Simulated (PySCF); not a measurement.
## Electronic structure of SiH (charge +1) in real space

```yaml
atoms:
  - { symbol: Si, position_ang: [0.0000, 0.0000, -0.0529] }
  - { symbol: H, position_ang: [0.0000, 0.0000, 1.4671] }
```

All numbers below come from PBE0/def2-TZVPPD, non-relativistic Hamiltonian with scalar-relativistic core potentials where named, at a bond length of 1.520 Å in PySCF.

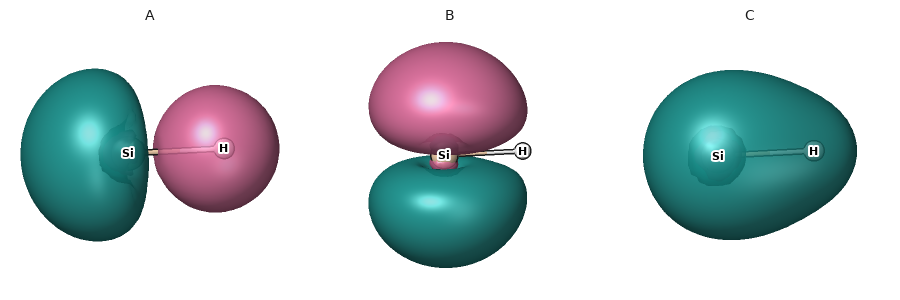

Figure 1. Three frontier orbitals, each drawn at the value that holds 80 % of its norm (teal and pink are the two phases), in no order; of a degenerate pair one member is drawn.

Name the orbitals and rank them from lowest to highest energy.

Orbital C: σ, occupied, −21.40 eV; mainly on Si (80 %).
Orbital A: σ, occupied, −15.42 eV; mainly on Si (70 %).
Orbital B: π, empty, −10.52 eV; almost wholly on Si.

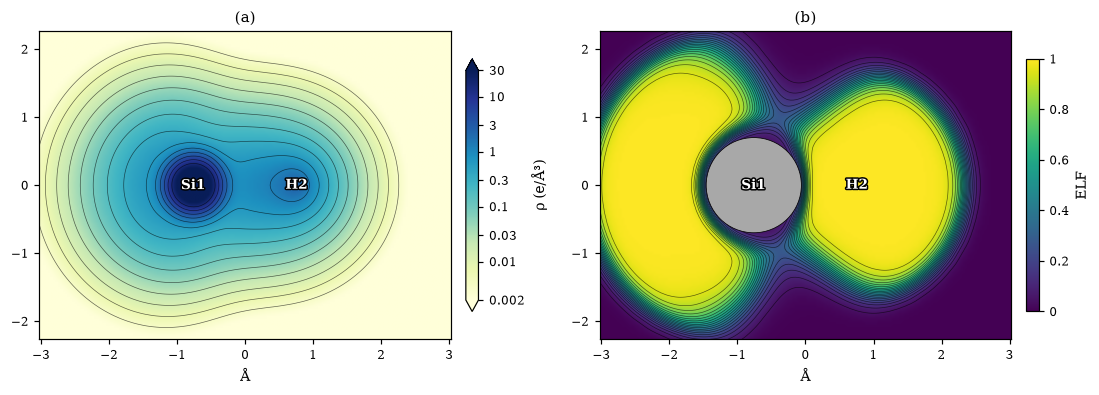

Figure 2. (a) electron density; (b) electron localisation function on a plane that holds the molecular axis. Grey discs cover the atomic cores in the ELF map.

Interpret the plot.

The plane passes through Si and H nuclei.
Si–H (1.52 Å): the density is about 0.87 e/Å³ at the midpoint; the ELF climbs to about 1 towards the hydrogen, as it does in any bond to H.
The ELF also peaks beside Si1, away from the bonds: lone-pair regions.

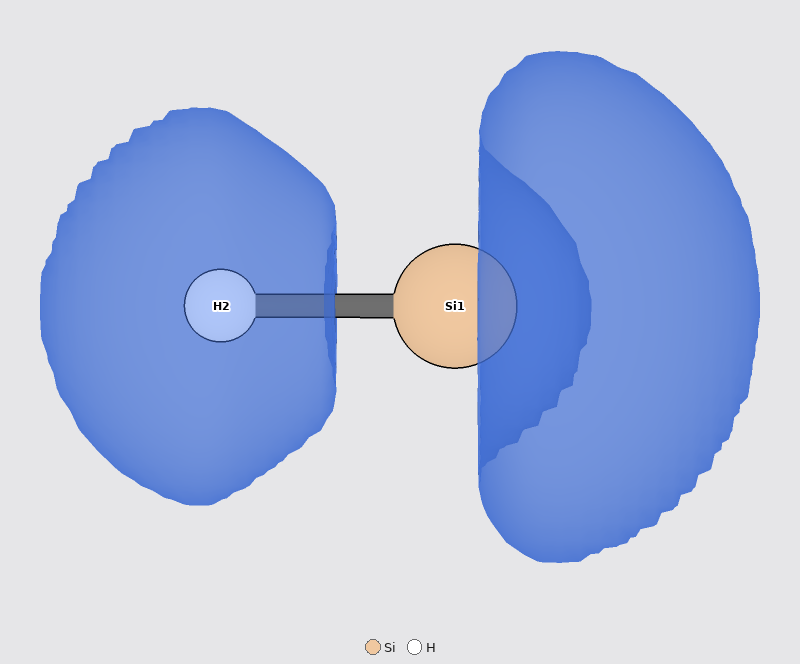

Figure 3. Isosurface of the electron localisation function at 0.85 (blue), seen from one side. Only the valence region is drawn (cores and ρ < 0.01 e/Å³ removed).

Identify the bonds, lone pairs and shells in this picture.

The surface consists of one region around a hydrogen nucleus and one lobe on Si, pointing away from the bonds (lone pairs).
